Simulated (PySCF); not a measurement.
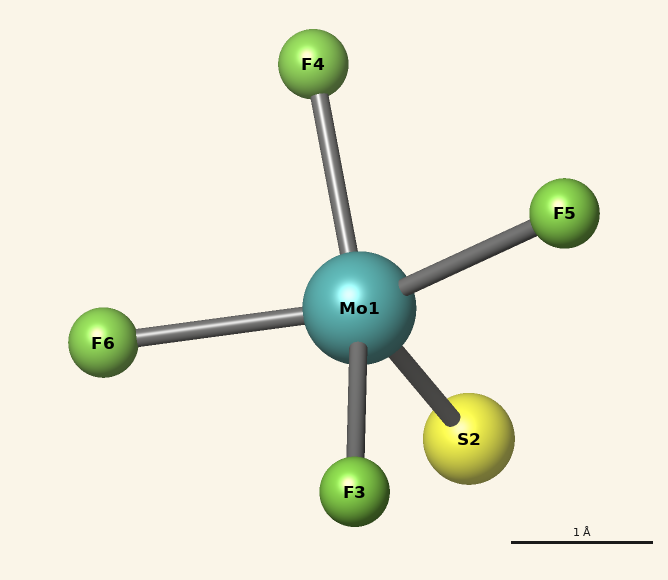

The atoms are numbered. Charge 0, singlet. The computed structure is the end point of a B3LYP/def2-SVP with core potentials optimisation.

List the bonds and their lengths.

```json
{"bond": "Mo1–S2", "length (Å)": "2.083"}
{"bond": "Mo1–F3", "length (Å)": "1.846"}
{"bond": "Mo1–F4", "length (Å)": "1.846"}
{"bond": "Mo1–F5", "length (Å)": "1.846"}
{"bond": "Mo1–F6", "length (Å)": "1.846"}
```

The search tried a few shapes and spins; others may lie lower.

The run behind this (6 atoms in its input) took 54 s of wall time on 4 threads (processor not recorded).
